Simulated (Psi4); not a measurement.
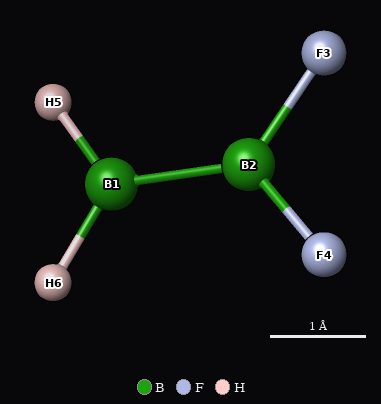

*The structure (ball-and-stick view, seen at an oblique angle; atoms are numbered from 1 in the order of the input).*

Bond lengths as drawn: B–B 1.57 Å, B–F 1.42 Å and B–H 1.21 Å.

B2H2F2 (charge −1): field calculation (part 1 of 2)

The run: field calculation of B2H2F2, charge −1, multiplicity 2, SMILES [BH2-]B(F)F. Method and program: OMP3/DZ, UHF, DKH2, in an applied electric field (Psi4 1.11).

The geometry comes from this level: GFN2-xTB.

### The program's output
```
Psi4 1.11 release

Relativistic analytic gradients are not implemented yet, re-routing to finite differences.

   => Loading Basis Set <=

    Name: DZ
    Role: ORBITAL
    Keyword: BASIS

         ---------------------------------------------------------
                                   SCF
                              UHF Reference
                        1 Threads,   1525 MiB Core
         ---------------------------------------------------------

  ==> Geometry <==

    Molecular point group: c1
    Full point group: C1

    Geometry (in Angstrom), charge = -1, multiplicity = 2:

       Center              X                  Y                   Z               Mass
    ------------   -----------------  -----------------  -----------------  -----------------
         B           -0.328080000000     0.752540000000    -0.220650000000    11.009305360000
         B            0.279650000000    -0.638840000000     0.187100000000    11.009305360000
         F           -0.051890000000    -1.911440000000    -0.340810000000    18.998403162730
         F            1.272820000000    -0.892150000000     1.164420000000    18.998403162730
         H           -1.179650000000     0.888680000000    -1.067510000000     1.007825032230
         H            0.007150000000     1.801210000000     0.277450000000     1.007825032230

  Running in c1 symmetry.

  Rotational constants: A =      0.33646  B =      0.14837  C =      0.10297 [cm^-1]
  Rotational constants: A =  10086.92405  B =   4448.08529  C =   3086.85820 [MHz]
  Nuclear repulsion =   90.833255690385940

  Charge       = -1
  Multiplicity = 2
  Electrons    = 31
  Nalpha       = 16
  Nbeta        = 15

  ==> Algorithm <==

  SCF Algorithm Type is DF.
  DIIS enabled.
  MOM disabled.
  Fractional occupation disabled.
  Guess Type is SAD.
  Energy threshold   = 1.00e-08
  Density threshold  = 1.00e-08
  Integral threshold = 1.00e-12

  ==> Primary Basis <==

  Basis Set: DZ
    Blend: DZ
    Number of shells: 28
    Number of basis functions: 44
    Number of Cartesian functions: 44
    Spherical Harmonics?: false
    Max angular momentum: 1

   => Loading Basis Set <=

    Name: (DZ AUX)
    Role: JKFIT
    Keyword: DF_BASIS_SCF

   => Loading Basis Set <=

    Name: (DZ AUX)
    Role: DECON
    Keyword: BASIS_RELATIVISTIC

  ==> Integral Setup <==

  DFHelper Memory: AOs need 0.008 GiB; user supplied 1.118 GiB.
  SCF_SUBTYPE=INCORE selected. In-core MEM_DF algorithm will be used.
  Using in-core AOs.

  ==> MemDFJK: Density-Fitted J/K Matrices <==

    J tasked:                   Yes
    K tasked:                   Yes
    wK tasked:                   No
    Memory [MiB]:              1144
    Algorithm:                 Core
    Schwarz Cutoff:           1E-12
    Mask sparsity (%):       1.6529
    Fitting Condition:        1E-10

   => Auxiliary Basis Set <=

  Basis Set: (DZ AUX)
    Blend: DEF2-UNIVERSAL-JKFIT
    Number of shells: 112
    Number of basis functions: 404
    Number of Cartesian functions: 404
    Spherical Harmonics?: false
    Max angular momentum: 4

  Perturbing V by 0.010000 mu(y).
    Computing 2-order Douglas-Kroll-Hess integrals.
    Adding Douglas-Kroll-Hess corrections to the potential integrals.
  Minimum eigenvalue in the overlap matrix is 8.8070885689E-03.
  Reciprocal condition number of the overlap matrix is 2.0264753772E-03.
    Using symmetric orthogonalization.

  ==> Pre-Iterations <==

  SCF Guess: Superposition of Atomic Densities via on-the-fly atomic UHF (no occupation information).

   -------------------------
    Irrep   Nso     Nmo
   -------------------------
     A         44      44
   -------------------------
    Total      44      44
   -------------------------

  ==> Iterations <==

                           Total Energy        Delta E     RMS |[F,P]|

   @DF-UHF iter SAD:  -248.30541065624129   -2.48305e+02   0.00000e+00
   @DF-UHF iter   1:  -249.58226147479357   -1.27685e+00   9.29956e-03 ADIIS/DIIS
   @DF-UHF iter   2:  -249.65245086364160   -7.01894e-02   5.13485e-03 ADIIS/DIIS
   @DF-UHF iter   3:  -249.66903727255763   -1.65864e-02   6.92863e-04 ADIIS/DIIS
   @DF-UHF iter   4:  -249.66979486477078   -7.57592e-04   2.27507e-04 ADIIS/DIIS
   @DF-UHF iter   5:  -249.66995728383873   -1.62419e-04   7.81101e-05 DIIS
   @DF-UHF iter   6:  -249.66998723778758   -2.99539e-05   2.89819e-05 DIIS
   @DF-UHF iter   7:  -249.66999145422781   -4.21644e-06   1.30215e-05 DIIS
   @DF-UHF iter   8:  -249.66999202912208   -5.74894e-07   6.53111e-06 DIIS
   @DF-UHF iter   9:  -249.66999220600357   -1.76881e-07   1.77126e-06 DIIS
   @DF-UHF iter  10:  -249.66999222155656   -1.55530e-08   5.43933e-07 DIIS
   @DF-UHF iter  11:  -249.66999222283113   -1.27457e-09   1.38513e-07 DIIS
   @DF-UHF iter  12:  -249.66999222289721   -6.60805e-11   4.34499e-08 DIIS
   @DF-UHF iter  13:  -249.66999222290320   -5.99698e-12   1.36627e-08 DIIS
   @DF-UHF iter  14:  -249.66999222290406   -8.52651e-13   4.22793e-09 DIIS
  Energy and wave function converged.

  ==> Post-Iterations <==

   @Spin Contamination Metric:   5.520717857E-03
   @S^2 Expected:                7.500000000E-01
   @S^2 Observed:                7.555207179E-01
   @S   Expected:                5.000000000E-01
   @S   Observed:                5.000000000E-01

    Orbital Energies [Eh]
    ---------------------

    Alpha Occupied:

       1A    -26.089610     2A    -26.078679     3A     -7.510933
       4A     -7.368349     5A     -1.392793     6A     -1.350266
       7A     -0.587035     8A     -0.526737     9A     -0.477621
      10A     -0.466606    11A     -0.441704    12A     -0.416561
      13A     -0.392270    14A     -0.274273    15A     -0.264745
      16A     -0.080333

    Alpha Virtual:

      17A      0.324025    18A      0.348337    19A      0.399540
      20A      0.432922    21A      0.442863    22A      0.464930
      23A      0.524661    24A      0.550999    25A      0.583753
      26A      0.652750    27A      0.762222    28A      0.863702
      29A      0.937998    30A      1.030211    31A      1.301754
      32A      1.328778    33A      1.422899    34A      1.427351
      35A      1.532837    36A      1.592634    37A      1.596580
      38A      1.707973    39A      2.317961    40A      2.366152
      41A     15.950831    42A     16.194285    43A     54.564610
      44A     54.575397

    Beta Occupied:

       1A    -26.088325     2A    -26.077344     3A     -7.509314
       4A     -7.359839     5A     -1.389121     6A     -1.346724
       7A     -0.568605     8A     -0.503698     9A     -0.476112
      10A     -0.450840    11A     -0.426650    12A     -0.402614
      13A     -0.391328    14A     -0.262380    15A     -0.260124

    Beta Virtual:

      16A      0.250797    17A      0.328466    18A      0.387325
      19A      0.404681    20A      0.436625    21A      0.446041
      22A      0.511375    23A      0.542659    24A      0.591931
      25A      0.657894    26A      0.664260    27A      0.779313
      28A      0.870500    29A      0.947813    30A      1.044016
      31A      1.302972    32A      1.335846    33A      1.423446
      34A      1.434544    35A      1.534751    36A      1.592899
      37A      1.594137    38A      1.704665    39A      2.322030
      40A      2.367497    41A     15.953406    42A     16.198826
      43A     54.565433    44A     54.576252

    Final Occupation by Irrep:
              A
    DOCC [    15 ]
    SOCC [     1 ]
    NA   [    16 ]
    NB   [    15 ]

  @DF-UHF Final Energy:  -249.66999222290406

   => Energetics <=

    Nuclear Repulsion Energy =             90.8332556903859398
    One-Electron Energy =                -533.7749642194023636
    Two-Electron Energy =                 193.2717163061123529
    Total Energy =                       -249.6699922229040567

  UHF NO Occupations:
  HONO-2 :   14  A 1.9994884
  HONO-1 :   15  A 1.9981392
  HONO-0 :   16  A 1.0000000
  LUNO+0 :   17  A 0.0018608
  LUNO+1 :   18  A 0.0005116
  LUNO+2 :   19  A 0.0002827
  LUNO+3 :   20  A 0.0000573

Computation Completed

Properties will be evaluated at   0.000000,   0.000000,   0.000000 [a0]

Properties computed using the SCF density matrix

 Multipole Moments:

 ------------------------------------------------------------------------------------
     Multipole            Electronic (a.u.)      Nuclear  (a.u.)        Total (a.u.)
 ------------------------------------------------------------------------------------

 L = 1.  Multiply by 2.5417464519 to convert [e a0] to [Debye]
 Dipole X            :        -18.2176768           18.0917088           -0.1259680
 Dipole Y            :         41.5911779          -41.5246907            0.0664872
 Dipole Z            :        -12.2872927           12.1975774           -0.0897152
 Magnitude           :                                                    0.1683368

 ------------------------------------------------------------------------------------

	total time  =          1 seconds =       0.02 minutes
   => Loading Basis Set <=

    Name: (DZ AUX)
    Role: DECON
    Keyword: BASIS_RELATIVISTIC

 MINTS: Wrapper to libmints.

   Calculation information:
      Number of threads:                 1
      Number of atoms:                   6
      Number of AO shells:              28
      Number of SO shells:              28
      Number of primitives:             64
      Number of atomic orbitals:        44
      Number of basis functions:        44

      Number of irreps:                  1
      Integral cutoff                 1.00e-12
      Number of functions per irrep: [  44 ]

 OEINTS: Overlap, kinetic, potential, dipole, and quadrupole integrals
         stored in file 35.

      Computing two-electron integrals...done
      Computed 463767 non-zero two-electron integrals.
        Stored in file 33.

  Module OCC Options:
  ----------------------------------------------------------------------------
  ACTIVE                        => (empty)
  BASIS_RELATIVISTIC            => (empty)
  BENCH                         => (empty)
  CACHELEVEL                    => (empty)
  CCL_ENERGY                    => (empty)
  CC_MAXITER                    => (empty)
  CC_TYPE                       => (empty)
  CEPA_OS_SCALE                 => (empty)
  CEPA_SOS_SCALE                => (empty)
  CEPA_SS_SCALE                 => (empty)
  CEPA_TYPE                     => (empty)
  CI_TYPE                       => (empty)
  CUBEPROP_BASIS_FUNCTIONS      => (empty)
  CUBEPROP_FILEPATH             => (empty)
  CUBEPROP_ISOCONTOUR_THRESHOLD => (empty)
  CUBEPROP_ORBITALS             => (empty)
  CUBEPROP_TASKS                => (empty)
  CUBIC_BASIS_TOLERANCE         => (empty)
  CUBIC_BLOCK_MAX_POINTS        => (empty)
  CUBIC_GRID_OVERAGE            => (empty)
  CUBIC_GRID_SPACING            => (empty)
  CUTOFF                        => (empty)
  DDX                           => (empty)
  DEBUG                         => (empty)
  DERTYPE                       => (empty)
  DF_BASIS_CC                   => (empty)
  DIE_IF_NOT_CONVERGED          => (empty)
  DIIS_MAX_VECS                 => (empty)
  DIIS_MIN_VECS                 => (empty)
  DKH_ORDER                     => 2               !
  DOCC                          => (empty)
  DO_DIIS                       => (empty)
  DO_LEVEL_SHIFT                => (empty)
  DO_SCS                        => (empty)
  DO_SOS                        => (empty)
  E3_SCALE                      => (empty)
  EA_POLES                      => (empty)
  EKT_EA                        => (empty)
  EKT_IP                        => (empty)
  EP_EA_POLES                   => (empty)
  EP_IP_POLES                   => (empty)
  EP_MAXITER                    => (empty)
  EXTERNAL_POTENTIAL_SYMMETRY   => (empty)
  E_CONVERGENCE                 => 1e-06           !
  FREEZE_CORE                   => (empty)
  FREEZE_CORE_POLICY            => (empty)
  FROZEN_DOCC                   => (empty)
  FROZEN_UOCC                   => (empty)
  INTEGRAL_PACKAGE              => (empty)
  IP_POLES                      => (empty)
  LEVEL_SHIFT                   => (empty)
  LITERAL_CFOUR                 => (empty)
  LS_THC_BASIS_TOLERANCE        => (empty)
  LS_THC_DF                     => (empty)
  LS_THC_PRUNING_SCHEME         => (empty)
  LS_THC_RADIAL_POINTS          => (empty)
  LS_THC_SPHERICAL_POINTS       => (empty)
  LS_THC_S_EPSILON              => (empty)
  LS_THC_WEIGHTS_TOLERANCE      => (empty)
  MAT_NUM_COLUMN_PRINT          => (empty)
  MAX_MOGRAD_CONVERGENCE        => (empty)
  MAX_RADIAL_MOMENT             => (empty)
  MBIS_D_CONVERGENCE            => (empty)
  MBIS_MAXITER                  => (empty)
  MBIS_PRUNING_SCHEME           => (empty)
  MBIS_RADIAL_POINTS            => (empty)
  MBIS_SPHERICAL_POINTS         => (empty)
  MOGRAD_DAMPING                => (empty)
  MOLDEN_WITH_VIRTUAL           => (empty)
  MO_MAXITER                    => (empty)
  MO_READ                       => (empty)
  MO_STEP_MAX                   => (empty)
  MO_WRITE                      => (empty)
  MP2_OS_SCALE                  => (empty)
  MP2_SOS_SCALE                 => (empty)
  MP2_SOS_SCALE2                => (empty)
  MP2_SS_SCALE                  => (empty)
  MP2_TYPE                      => (empty)
  MP_TYPE                       => CONV            !
  NAT_ORBS                      => (empty)
  NUM_FROZEN_DOCC               => (empty)
  NUM_FROZEN_UOCC               => (empty)
  NUM_GPUS                      => (empty)
  OCC_ORBS_PRINT                => (empty)
  OEPROP                        => (empty)
  OPT_METHOD                    => (empty)
  ORBITAL_OPTIMIZER_PACKAGE     => (empty)
  ORB_OPT                       => TRUE            !
  ORB_RESP_SOLVER               => (empty)
  ORTH_TYPE                     => (empty)
  OS_SCALE                      => (empty)
  PARENT_SYMMETRY               => (empty)
  PCG_BETA_TYPE                 => (empty)
  PCG_CONVERGENCE               => (empty)
  PCG_MAXITER                   => (empty)
  PCM                           => (empty)
  PE                            => (empty)
  PRINT                         => (empty)
  PRINT_NOONS                   => (empty)
  PROPERTIES                    => (empty)
  PROPERTIES_ORIGIN             => (empty)
  PUREAM                        => (empty)
```

Timing: the Psi4 run behind this (6 atoms in its input) took 15 s of wall time on one thread of Intel Xeon Platinum 8259CL (Skylake/Cascade Lake). Command: `psi4 -i b2f2h2.dat -o b2f2h2.out -n 1`. The host was shared with other jobs.
